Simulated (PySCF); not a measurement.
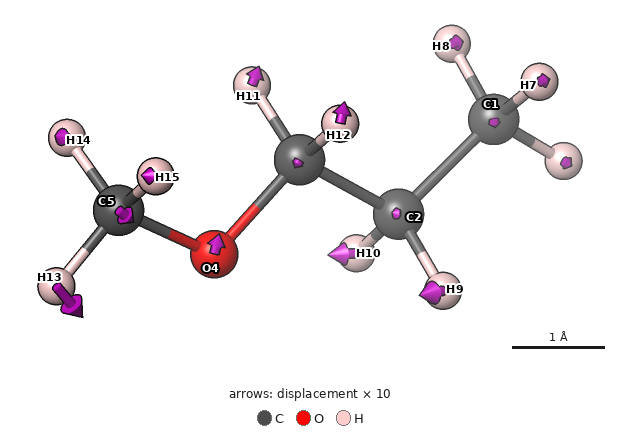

A relaxation of C4H10O. The starting structure is drawn; purple arrows show the displacements, 10 times their true length. The two geometries are superimposed by the best rigid fit.

A ball-and-stick model, seen from a free direction.

The start comes from MMFF94s.

The calculation used PBE0-D3(BJ)/def2-SVP geometry optimisation, gas phase in PySCF. 

**Atoms of which element are displaced furthest, and by how much?**

Hydrogen: up to 0.055 Å, against 0.027 Å for carbon.

**What did the optimiser do to the structure, and how much energy did it gain?**

The energy falls by 6.01 kJ/mol in 5 geometry steps. Largest force component: 1.3 eV/Å at the start, 0.0056 eV/Å at the end. The largest move after the best rigid fit is that of an H atom, 0.055 Å. By element the largest moves are H 0.055 Å, C 0.027 Å, O 0.024 Å. Near-neighbour distances that change, for instance: C–O 1.421 → 1.390 Å, C–H 1.096 → 1.112 Å, C–C 1.523 → 1.513 Å. Among the angles between lasting bonds that change: H–C–H 109.0° → 106.2°, H–C–H 110.2° → 107.6°. The run took of the order of 27 core-seconds on a shared host.
